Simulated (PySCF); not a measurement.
# silylselanylsilane (Si₂H₆Se): NMR shifts at several levels of theory

Aim: compute the NMR shifts of silylselanylsilane (Si₂H₆Se) (`[SiH3][Se][SiH3]`) at several levels, and see how far they spread and what each costs.

Computed with PySCF 2.14.0, with density-fitted response routines of our own, on a single molecule in the gas phase. Atoms are numbered from 0 throughout.

## 1. The molecule as given

9 atoms, charge 0, multiplicity 1; geometry from: GFN2-xTB. The atoms were then displaced at random by about 0.01 Å, so the start is not that level's minimum.

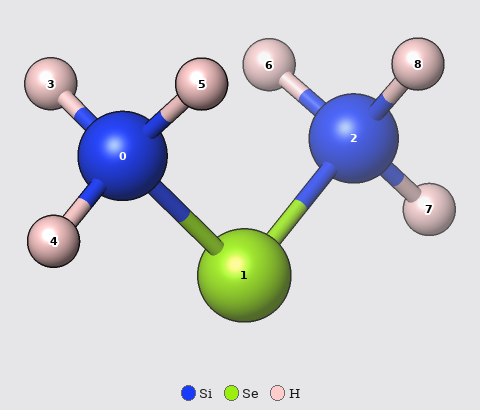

As it starts; silicon blue, selenium green, hydrogen pink, atoms numbered.

## 2. Geometry optimisation at PBE0-D3(BJ)/def2-SVP

The job: settings as JSON, then the geometry in Å.

```
{"job": {"xc": "PBE0", "basis": "def2-SVP", "d3": "d3bj", "grid": 1, "shake": 0.01, "kind": "geom"}, "charge": 0, "multiplicity": 1}
Si     1.671110     0.514330     0.410120
Se     0.022850     0.776570    -1.184740
Si    -1.666990    -0.524510    -0.350730
H      2.030090    -0.873240     0.490310
H      2.747540     1.350090    -0.091520
H      1.113370     1.019410     1.676640
H     -1.135930    -1.889780    -0.219100
H     -2.701480    -0.398740    -1.324270
H     -2.022760     0.008710     0.986800
```

Launch:

```bash
> OMP_NUM_THREADS=1 python probes_run.py task.json out
```

The driver reads the jobs from task.json and runs them one after another.

What it wrote:

```text
step   0  E = -2983.16778600  max force = 0.030367
step   1  E = -2983.17347381  max force = 0.008450
step   2  E = -2983.17436917  max force = 0.001906
step   3  E = -2983.17442201  max force = 0.000369
step   4  E = -2983.17442543  max force = 0.000194
optimisation converged
```

Wall time 20 s (1 thread of Arm Neoverse V1, shared host); peak memory 0.42 GiB.

Along the way:

| step | energy from step 0 (eV) | largest force component (eV/Å) |
| --- | --- | --- |
| 0 | 0.0000 | 1.5615 |
| 1 | -0.1548 | 0.4345 |
| 2 | -0.1791 | 0.0980 |
| 3 | -0.1806 | 0.0190 |
| 4 | -0.1807 | 0.0100 |

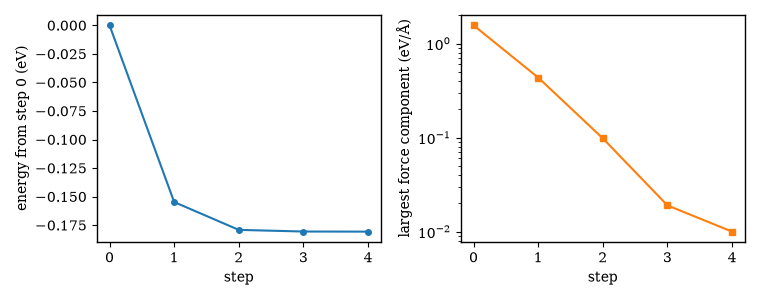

Energy and force, step by step.

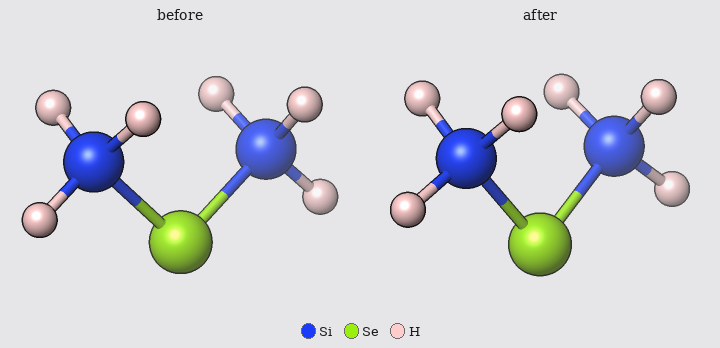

Before and after, at one scale.

Close pairs (by a distance rule), those that changed most:

```csv
bond,before (Å),after (Å),change (Å)
Si2–H7,1.426,1.490,+0.064
Si0–H3,1.435,1.494,+0.058
Si0–H4,1.452,1.490,+0.038
Si0–Se1,2.308,2.286,-0.023
Si2–H6,1.471,1.493,+0.023
Si0–H5,1.473,1.493,+0.020
Si2–H8,1.483,1.494,+0.010
Se1–Si2,2.290,2.285,-0.005
```

The end geometry stands in the next job.

```csv
at the end point,value
point group (found at 0.08 Å tolerance),C2
"rotational constants (GHz, main isotopes)","5.285, 2.593, 1.814"
dipole moment (D),0.99
```

## 3. Shielding tensors: PBE0/6-31G*

The job: settings as JSON, then the geometry in Å.

```
{"job": {"kind": "nmr", "xc": "PBE0", "basis": "6-31G*", "pop": true}, "charge": 0, "multiplicity": 1}
Si     1.624983     0.718827     0.535213
Se     0.170645     0.919260    -1.216606
Si    -1.373392    -0.553826    -0.399351
H      2.050395    -0.701590     0.714696
H      2.801654     1.566605     0.192037
H      1.000524     1.197534     1.804363
H     -0.797745    -1.927254    -0.287496
H     -2.501911    -0.551269    -1.372666
H     -1.855030    -0.123858     0.947524
```

With the program's defaults for keys left out, this is: GIAO PBE0/6-31G* NMR shielding, non-relativistic, gas phase.

What it wrote:

```text
coarse grid: 34992 points
cycle   1  E = -2983.2918914530  dE = -1.004e+00  |g| = 2.039e-01  |ddm| = 2.573e+00
cycle   2  E = -2983.2909149776  dE =  9.765e-04  |g| = 1.967e-01  |ddm| = 6.852e-01
cycle   3  E = -2983.3062929153  dE = -1.538e-02  |g| = 5.026e-02  |ddm| = 4.001e-01
cycle   4  E = -2983.3066353428  dE = -3.424e-04  |g| = 5.789e-03  |ddm| = 4.255e-02
cycle   5  E = -2983.3066423542  dE = -7.011e-06  |g| = 1.307e-03  |ddm| = 7.933e-03
final grid: 69160 points
cycle   6  E = -2983.3065881389  dE = -1.921e-07  |g| = 1.211e-03  |ddm| = 3.451e-03
cycle   7  E = -2983.3065882132  dE = -7.430e-08  |g| = 1.132e-03  |ddm| = 2.587e-03
cycle   8  E = -2983.3065884891  dE = -2.759e-07  |g| = 2.952e-05  |ddm| = 1.172e-03
cycle   9  E = -2983.3065884894  dE = -3.188e-10  |g| = 3.014e-06  |ddm| = 4.772e-05
converged SCF energy = -2983.3065884894

GIAO shielding tensors (ppm)
atom      isotropic    diamagn.    paramagn.     s11        s22        s33       span
  0 Si     437.602     880.401    -442.799    396.034    427.896    488.875     92.840
  1 Se    2519.636    3000.676    -481.040   2473.984   2481.295   2603.629    129.645
  2 Si     437.638     880.599    -442.961    396.094    427.848    488.972     92.878
  3 H       27.333      29.448      -2.115     23.442     25.199     33.358      9.915
  4 H       27.185      28.282      -1.096     23.221     24.667     33.669     10.448
  5 H       27.300      29.310      -2.010     23.379     25.113     33.408     10.029
  6 H       27.303      29.531      -2.228     23.388     25.120     33.402     10.014
  7 H       27.187      28.510      -1.324     23.224     24.666     33.670     10.446
  8 H       27.329      29.591      -2.262     23.432     25.189     33.365      9.933
```

It took 6.3 s on 1 thread of Arm Neoverse V1, shared host; peak memory 0.43 GiB.

The references, computed at this level on geometries of the same kind, shield at (ppm): 1H TMS 31.96, 29Si TMS 418.1, 77Se Me2Se 1923. Their shielding less the atom's gives the shift. The references are single molecules in the gas phase. Atoms listed in one row are averaged.

| atoms | environment | σ (ppm) | δ (ppm) |
| --- | --- | --- | --- |
| H3, H4, H5, H6, H7, H8 | hydrogen on a silicon bonded to Se | 27.27 | 4.69 |
| Si0, Si2 | silicon bonded to Se, 3 H | 437.6 | -19.5 |
| Se1 | selenium bonded to 2 Si | 2520 | -596 |

Charges from the same density, by scheme (e):

```
   atoms  Mulliken    IAO  Hirshfeld  ESP fit
Si0, Si2      0.30   0.45       0.26     0.10
     Se1     -0.35  -0.31      -0.15    -0.21
```

Hirshfeld charges:

```csv
atom,value (e)
Si0,0.26
Se1,-0.15
Si2,0.26
H3,-0.06
H4,-0.06
H5,-0.06
H6,-0.06
H7,-0.06
H8,-0.06
```

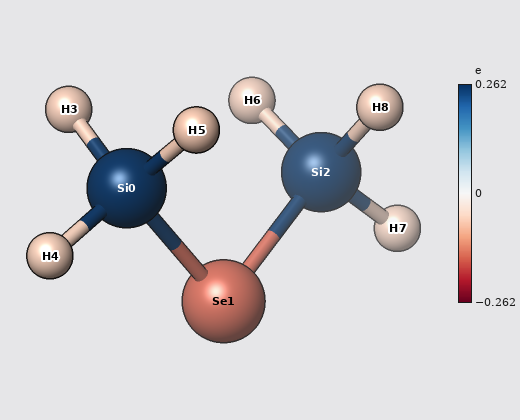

Hirshfeld charges, as colours on the atoms.

Mayer bond orders: Si0–Se1 0.97, Se1–Si2 0.97.

## 4. Nuclear shieldings: PBE0/def2-SVP

Settings changed since step 3:

```diff
@@ -1,2 +1,2 @@
-{"job": {"kind": "nmr", "xc": "PBE0", "basis": "6-31G*", "pop": true}, "charge": 0, "multiplicity": 1}
+{"job": {"kind": "nmr", "xc": "PBE0", "basis": "def2-SVP", "pop": true}, "charge": 0, "multiplicity": 1}
 Si     1.624983     0.718827     0.535213
```

Level: GIAO PBE0/def2-SVP NMR shielding, non-relativistic, gas phase.

What it wrote:

```text
coarse grid: 34992 points
cycle   1  E = -2983.1538775012  dE = -1.030e+00  |g| = 2.006e-01  |ddm| = 2.704e+00
cycle   2  E = -2983.1539724124  dE = -9.491e-05  |g| = 1.825e-01  |ddm| = 5.917e-01
cycle   3  E = -2983.1662979670  dE = -1.233e-02  |g| = 5.026e-02  |ddm| = 3.484e-01
cycle   4  E = -2983.1667550070  dE = -4.570e-04  |g| = 6.167e-03  |ddm| = 4.903e-02
cycle   5  E = -2983.1667634810  dE = -8.474e-06  |g| = 1.412e-03  |ddm| = 8.018e-03
final grid: 69160 points
cycle   6  E = -2983.1667018980  dE = -1.794e-07  |g| = 1.327e-03  |ddm| = 3.526e-03
cycle   7  E = -2983.1667019694  dE = -7.135e-08  |g| = 1.240e-03  |ddm| = 2.749e-03
cycle   8  E = -2983.1667023113  dE = -3.420e-07  |g| = 2.646e-05  |ddm| = 1.278e-03
cycle   9  E = -2983.1667023116  dE = -2.528e-10  |g| = 7.777e-06  |ddm| = 4.958e-05
converged SCF energy = -2983.1667023116

GIAO shielding tensors (ppm)
atom      isotropic    diamagn.    paramagn.     s11        s22        s33       span
  0 Si     459.888     879.035    -419.147    409.153    451.902    518.608    109.456
  1 Se    2510.915    3001.657    -490.742   2469.043   2478.814   2584.889    115.846
  2 Si     459.925     879.231    -419.306    409.223    451.867    518.685    109.462
  3 H       26.801      29.277      -2.476     22.885     24.507     33.010     10.125
  4 H       26.620      27.997      -1.378     22.596     24.060     33.202     10.606
  5 H       26.781      29.139      -2.358     22.806     24.464     33.074     10.269
  6 H       26.785      29.369      -2.584     22.817     24.468     33.069     10.252
  7 H       26.621      28.241      -1.620     22.600     24.060     33.203     10.603
  8 H       26.797      29.430      -2.634     22.873     24.499     33.018     10.145
```

It took 6.9 s on 1 thread of Arm Neoverse V1, shared host; peak memory 0.62 GiB.

This run: δ Si0 -52.7, Se1 -657, H3 4.61 ppm (means over like atoms).

## 5. NMR shieldings: PBE0/def2-TZVP

Settings changed since step 4:

```diff
@@ -1,2 +1,2 @@
-{"job": {"kind": "nmr", "xc": "PBE0", "basis": "def2-SVP", "pop": true}, "charge": 0, "multiplicity": 1}
+{"job": {"kind": "nmr", "xc": "PBE0", "basis": "def2-TZVP", "pop": true}, "charge": 0, "multiplicity": 1}
 Si     1.624983     0.718827     0.535213
```

With the program's defaults for keys left out, this is: GIAO PBE0/def2-TZVP NMR shielding, non-relativistic, gas phase.

What it wrote:

```text
coarse grid: 34992 points
cycle   1  E = -2983.6544813811  dE = -1.020e+00  |g| = 3.076e-01  |ddm| = 2.234e+00
cycle   2  E = -2983.6587746409  dE = -4.293e-03  |g| = 1.973e-01  |ddm| = 3.785e-01
cycle   3  E = -2983.6660917667  dE = -7.317e-03  |g| = 5.899e-02  |ddm| = 2.142e-01
cycle   4  E = -2983.6670892277  dE = -9.975e-04  |g| = 8.690e-03  |ddm| = 5.370e-02
cycle   5  E = -2983.6670993537  dE = -1.013e-05  |g| = 2.073e-03  |ddm| = 7.267e-03
cycle   6  E = -2983.6671002710  dE = -9.174e-07  |g| = 4.626e-04  |ddm| = 2.194e-03
final grid: 69160 points
cycle   7  E = -2983.6670944026  dE = -4.478e-08  |g| = 4.730e-04  |ddm| = 1.351e-03
cycle   8  E = -2983.6670944016  dE =  9.936e-10  |g| = 5.267e-04  |ddm| = 8.366e-04
cycle   9  E = -2983.6670944615  dE = -5.990e-08  |g| = 3.753e-05  |ddm| = 4.112e-04
cycle  10  E = -2983.6670944618  dE = -2.797e-10  |g| = 6.363e-06  |ddm| = 2.763e-05
converged SCF energy = -2983.6670944618

GIAO shielding tensors (ppm)
atom      isotropic    diamagn.    paramagn.     s11        s22        s33       span
  0 Si     386.219     880.040    -493.821    341.893    373.255    443.509    101.616
  1 Se    2454.798    3002.186    -547.389   2406.751   2415.143   2542.499    135.747
  2 Si     386.257     880.206    -493.949    341.935    373.218    443.619    101.684
  3 H       26.583      29.326      -2.744     22.826     24.246     32.676      9.849
  4 H       26.492      28.194      -1.702     22.693     24.021     32.760     10.067
  5 H       26.578      29.201      -2.624     22.771     24.214     32.748      9.978
  6 H       26.580      29.417      -2.837     22.781     24.217     32.743      9.962
  7 H       26.493      28.431      -1.938     22.696     24.021     32.761     10.065
  8 H       26.579      29.468      -2.889     22.815     24.239     32.683      9.868
```

It took 14 s on 1 thread of Arm Neoverse V1, shared host; peak memory 0.85 GiB.

In short: δ Si0 -54.7, Se1 -627, H3 4.93 ppm (means over like atoms).

## 6. Shielding tensors: PBE0/cc-pVDZ

Settings changed since step 5:

```diff
@@ -1,2 +1,2 @@
-{"job": {"kind": "nmr", "xc": "PBE0", "basis": "def2-TZVP", "pop": true}, "charge": 0, "multiplicity": 1}
+{"job": {"kind": "nmr", "xc": "PBE0", "basis": "cc-pVDZ", "pop": true}, "charge": 0, "multiplicity": 1}
 Si     1.624983     0.718827     0.535213
```

With the program's defaults for keys left out, this is: GIAO PBE0/cc-pVDZ NMR shielding, non-relativistic, gas phase.

What it wrote:

```text
coarse grid: 34992 points
cycle   1  E = -2983.5969628688  dE = -9.560e-01  |g| = 1.902e-01  |ddm| = 4.897e+00
cycle   2  E = -2983.5949024300  dE =  2.060e-03  |g| = 2.045e-01  |ddm| = 1.146e+00
cycle   3  E = -2983.6099670367  dE = -1.506e-02  |g| = 1.922e-02  |ddm| = 5.683e-01
cycle   4  E = -2983.6100973016  dE = -1.303e-04  |g| = 3.691e-03  |ddm| = 4.848e-02
cycle   5  E = -2983.6101028328  dE = -5.531e-06  |g| = 6.701e-04  |ddm| = 1.541e-02
final grid: 69160 points
cycle   6  E = -2983.6100639210  dE = -5.151e-08  |g| = 6.774e-04  |ddm| = 4.397e-03
cycle   7  E = -2983.6100638866  dE =  3.436e-08  |g| = 7.645e-04  |ddm| = 3.953e-03
cycle   8  E = -2983.6100640963  dE = -2.097e-07  |g| = 5.741e-05  |ddm| = 2.067e-03
cycle   9  E = -2983.6100640975  dE = -1.210e-09  |g| = 7.112e-06  |ddm| = 1.914e-04
cycle  10  E = -2983.6100640976  dE = -3.365e-11  |g| = 1.126e-06  |ddm| = 1.589e-05
converged SCF energy = -2983.6100640976

GIAO shielding tensors (ppm)
atom      isotropic    diamagn.    paramagn.     s11        s22        s33       span
  0 Si     461.753     880.864    -419.111    419.072    451.422    514.766     95.694
  1 Se    2501.616    2998.527    -496.910   2444.738   2467.141   2592.970    148.232
  2 Si     461.790     881.047    -419.257    419.139    451.391    514.841     95.701
  3 H       26.760      29.412      -2.652     22.761     24.394     33.126     10.365
  4 H       26.617      28.180      -1.563     22.507     24.033     33.310     10.803
  5 H       26.744      29.272      -2.528     22.705     24.330     33.198     10.493
  6 H       26.747      29.488      -2.741     22.715     24.334     33.193     10.477
  7 H       26.618      28.409      -1.791     22.510     24.033     33.311     10.801
  8 H       26.756      29.551      -2.795     22.750     24.386     33.133     10.383
```

It took 8 s on 1 thread of Arm Neoverse V1, shared host; peak memory 0.5 GiB.

In short: δ Si0 -43.2, Se1 -609, H3 4.58 ppm (means over like atoms).

## 7. Shielding tensors: PBE0/cc-pVTZ

Settings changed since step 6:

```diff
@@ -1,2 +1,2 @@
-{"job": {"kind": "nmr", "xc": "PBE0", "basis": "cc-pVDZ", "pop": true}, "charge": 0, "multiplicity": 1}
+{"job": {"kind": "nmr", "xc": "PBE0", "basis": "cc-pVTZ", "pop": true}, "charge": 0, "multiplicity": 1}
 Si     1.624983     0.718827     0.535213
```

With the program's defaults for keys left out, this is: GIAO PBE0/cc-pVTZ NMR shielding, non-relativistic, gas phase.

What it wrote:

```text
coarse grid: 34992 points
cycle   1  E = -2983.7034230815  dE = -9.998e-01  |g| = 2.471e-01  |ddm| = 5.084e+00
cycle   2  E = -2983.7064736790  dE = -3.051e-03  |g| = 1.637e-01  |ddm| = 7.740e-01
cycle   3  E = -2983.7137599127  dE = -7.286e-03  |g| = 6.952e-02  |ddm| = 3.877e-01
cycle   4  E = -2983.7150486964  dE = -1.289e-03  |g| = 5.349e-03  |ddm| = 9.234e-02
cycle   5  E = -2983.7150527487  dE = -4.052e-06  |g| = 1.493e-03  |ddm| = 1.040e-02
final grid: 69160 points
cycle   6  E = -2983.7150044334  dE = -1.499e-07  |g| = 1.468e-03  |ddm| = 5.427e-03
cycle   7  E = -2983.7150044484  dE = -1.502e-08  |g| = 1.451e-03  |ddm| = 4.003e-03
cycle   8  E = -2983.7150049355  dE = -4.870e-07  |g| = 2.711e-05  |ddm| = 1.913e-03
cycle   9  E = -2983.7150049357  dE = -2.296e-10  |g| = 5.450e-06  |ddm| = 5.474e-05
converged SCF energy = -2983.7150049357

GIAO shielding tensors (ppm)
atom      isotropic    diamagn.    paramagn.     s11        s22        s33       span
  0 Si     410.603     884.146    -473.544    368.577    396.302    466.928     98.351
  1 Se    2460.297    3000.050    -539.754   2408.830   2419.161   2552.898    144.068
  2 Si     410.637     884.359    -473.722    368.613    396.272    467.028     98.415
  3 H       26.622      29.484      -2.862     22.781     24.291     32.794     10.013
  4 H       26.521      28.050      -1.529     22.630     24.016     32.916     10.285
  5 H       26.613      29.332      -2.718     22.722     24.251     32.867     10.145
  6 H       26.616      29.565      -2.949     22.733     24.254     32.862     10.129
  7 H       26.522      28.313      -1.791     22.633     24.016     32.917     10.283
  8 H       26.618      29.627      -3.008     22.770     24.284     32.802     10.032
```

Run time: 20 s. Hardware: 1 thread of Arm Neoverse V1, shared host; peak memory 0.88 GiB.

In short: δ Si0 -50.6, Se1 -619, H3 4.71 ppm (means over like atoms).

## 8. Nuclear shieldings: PBE0/aug-cc-pVDZ

Settings changed since step 7:

```diff
@@ -1,2 +1,2 @@
-{"job": {"kind": "nmr", "xc": "PBE0", "basis": "cc-pVTZ", "pop": true}, "charge": 0, "multiplicity": 1}
+{"job": {"kind": "nmr", "xc": "PBE0", "basis": "aug-cc-pVDZ", "pop": true}, "charge": 0, "multiplicity": 1}
 Si     1.624983     0.718827     0.535213
```

Level: GIAO PBE0/aug-cc-pVDZ NMR shielding, non-relativistic, gas phase.

What it wrote:

```text
coarse grid: 34992 points
cycle   1  E = -2983.6029823805  dE = -9.593e-01  |g| = 1.815e-01  |ddm| = 5.611e+00
cycle   2  E = -2983.6012107780  dE =  1.772e-03  |g| = 1.936e-01  |ddm| = 1.139e+00
cycle   3  E = -2983.6146871385  dE = -1.348e-02  |g| = 2.362e-02  |ddm| = 5.397e-01
cycle   4  E = -2983.6148700122  dE = -1.829e-04  |g| = 3.751e-03  |ddm| = 7.725e-02
cycle   5  E = -2983.6148753399  dE = -5.328e-06  |g| = 8.195e-04  |ddm| = 1.730e-02
final grid: 69160 points
cycle   6  E = -2983.6148359075  dE = -6.372e-08  |g| = 8.357e-04  |ddm| = 7.673e-03
cycle   7  E = -2983.6148357956  dE =  1.120e-07  |g| = 1.029e-03  |ddm| = 4.823e-03
cycle   8  E = -2983.6148362029  dE = -4.073e-07  |g| = 6.604e-05  |ddm| = 2.627e-03
cycle   9  E = -2983.6148362045  dE = -1.637e-09  |g| = 3.418e-06  |ddm| = 2.417e-04
cycle  10  E = -2983.6148362045  dE = -1.319e-11  |g| = 1.479e-06  |ddm| = 1.627e-05
converged SCF energy = -2983.6148362045

GIAO shielding tensors (ppm)
atom      isotropic    diamagn.    paramagn.     s11        s22        s33       span
  0 Si     470.214     891.508    -421.294    430.711    455.012    524.918     94.208
  1 Se    2500.406    3001.418    -501.012   2467.809   2474.166   2559.242     91.432
  2 Si     470.245     892.116    -421.871    430.775    454.988    524.971     94.196
  3 H       26.596      29.613      -3.017     22.603     24.234     32.950     10.347
  4 H       26.518      28.178      -1.661     22.522     24.028     33.003     10.482
  5 H       26.577      29.439      -2.862     22.520     24.179     33.032     10.513
  6 H       26.580      29.716      -3.136     22.531     24.181     33.027     10.496
  7 H       26.519      28.580      -2.061     22.525     24.028     33.005     10.479
  8 H       26.592      29.790      -3.198     22.591     24.228     32.957     10.366
```

Run time: 14 s. Hardware: 1 thread of Arm Neoverse V1, shared host; peak memory 0.75 GiB.

In short: δ Si0 -53.5, Se1 -621, H3 4.83 ppm (means over like atoms).

## 9. Shielding tensors: PBE0/pcSseg-0

Settings changed since step 8:

```diff
@@ -1,2 +1,2 @@
-{"job": {"kind": "nmr", "xc": "PBE0", "basis": "aug-cc-pVDZ", "pop": true}, "charge": 0, "multiplicity": 1}
+{"job": {"kind": "nmr", "xc": "PBE0", "basis": "pcSseg-0", "pop": true}, "charge": 0, "multiplicity": 1}
 Si     1.624983     0.718827     0.535213
```

Method: GIAO PBE0/pcSseg-0 NMR shielding, non-relativistic, gas phase.

What it wrote:

```text
coarse grid: 34992 points
cycle   1  E = -2980.1783314199  dE = -1.581e+00  |g| = 2.868e-01  |ddm| = 2.876e+00
cycle   2  E = -2980.1742654412  dE =  4.066e-03  |g| = 2.876e-01  |ddm| = 1.131e+00
cycle   3  E = -2980.2053647844  dE = -3.110e-02  |g| = 3.971e-02  |ddm| = 6.784e-01
cycle   4  E = -2980.2058099873  dE = -4.452e-04  |g| = 7.511e-03  |ddm| = 9.275e-02
cycle   5  E = -2980.2058302037  dE = -2.022e-05  |g| = 6.027e-04  |ddm| = 1.830e-02
cycle   6  E = -2980.2058303660  dE = -1.623e-07  |g| = 5.476e-05  |ddm| = 1.527e-03
final grid: 69160 points
cycle   7  E = -2980.2057743588  dE = -2.102e-08  |g| = 5.292e-05  |ddm| = 8.233e-04
cycle   8  E = -2980.2057743591  dE = -2.233e-10  |g| = 4.931e-05  |ddm| = 1.946e-04
cycle   9  E = -2980.2057743599  dE = -8.522e-10  |g| = 6.331e-06  |ddm| = 1.079e-04
converged SCF energy = -2980.2057743599

GIAO shielding tensors (ppm)
atom      isotropic    diamagn.    paramagn.     s11        s22        s33       span
  0 Si     440.066     879.699    -439.633    374.360    423.109    522.728    148.368
  1 Se    2698.924    2996.047    -297.123   2653.876   2695.123   2747.774     93.898
  2 Si     440.107     879.823    -439.716    374.437    423.111    522.772    148.335
  3 H       28.730      29.023      -0.293     24.493     26.562     35.134     10.640
  4 H       28.408      28.907      -0.499     23.903     25.626     35.694     11.791
  5 H       28.691      28.977      -0.286     24.433     26.475     35.165     10.732
  6 H       28.695      29.098      -0.403     24.444     26.480     35.159     10.715
  7 H       28.410      28.992      -0.583     23.908     25.625     35.696     11.788
  8 H       28.724      29.157      -0.433     24.480     26.552     35.142     10.662
```

It took 4.2 s on 1 thread of Arm Neoverse V1, shared host; peak memory 0.43 GiB.

In short: δ Si0 -91.6, Se1 -838, H3 4.22 ppm (means over like atoms).

## 10. Comparing the runs: NMR shifts

Shifts (ppm), means over like atoms, with basis size and wall time:

| run | H3 | Si0 | Se1 | functions | time |
| --- | --- | --- | --- | --- | --- |
| PBE0/6-31G* | 4.69 | -19.5 | -596 | 80 | 6.3 s |
| PBE0/def2-SVP | 4.61 | -52.7 | -657 | 98 | 6.9 s |
| PBE0/def2-TZVP | 4.93 | -54.7 | -627 | 158 | 14 s |
| PBE0/cc-pVDZ | 4.58 | -43.2 | -609 | 93 | 8 s |
| PBE0/cc-pVTZ | 4.71 | -50.6 | -619 | 195 | 20 s |
| PBE0/aug-cc-pVDZ | 4.83 | -53.5 | -621 | 144 | 14 s |
| PBE0/pcSseg-0 | 4.22 | -91.6 | -838 | 63 | 4.2 s |

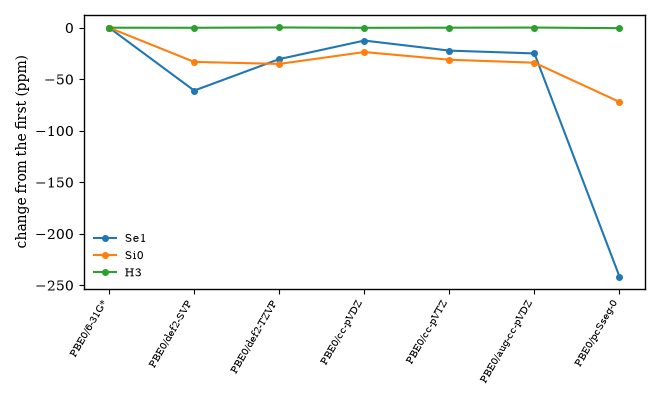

How the tabulated atoms move from run to run.

## 11. Outcome

| quantity | value |
| --- | --- |
| point group | C2 |
| rotational constants (main isotopes) | 5.29, 2.59, 1.81 GHz |
| 1H shifts against TMS (PBE0/6-31G*, means over atoms taken as alike) | 4.69 ppm |
| 29Si shifts against TMS (PBE0/6-31G*, means over atoms taken as alike) | -19.5 ppm |
| 77Se shifts against Me2Se (PBE0/6-31G*) | -596 ppm |
| range of the shift of Se1 | -838 to -596 ppm |

Single values in the summary come from the first sound run of each kind (PBE0/6-31G*), which need not be the best level. The start of the PBE0/def2-SVP relaxation was shaken at random by about 0.01 Å, so part of the energy gained, and of the first lengths quoted, undoes that. Over 4 steps the energy fell by 0.181 eV; of the close pairs, Si2–H7 changed most, 1.426 to 1.490 Å. No frequency check was run at this level, so the end point may be a saddle. At PBE0/6-31G*: Shielding is most anisotropic at Se1 (span 130 ppm, paramagnetic term -481 ppm). Across the 7 runs the shift of Se1 moves most, between -838 (PBE0/pcSseg-0) and -596 ppm (PBE0/6-31G*). Spin-orbit coupling is left out, which matters for shieldings and couplings at and beside the heavy atoms.
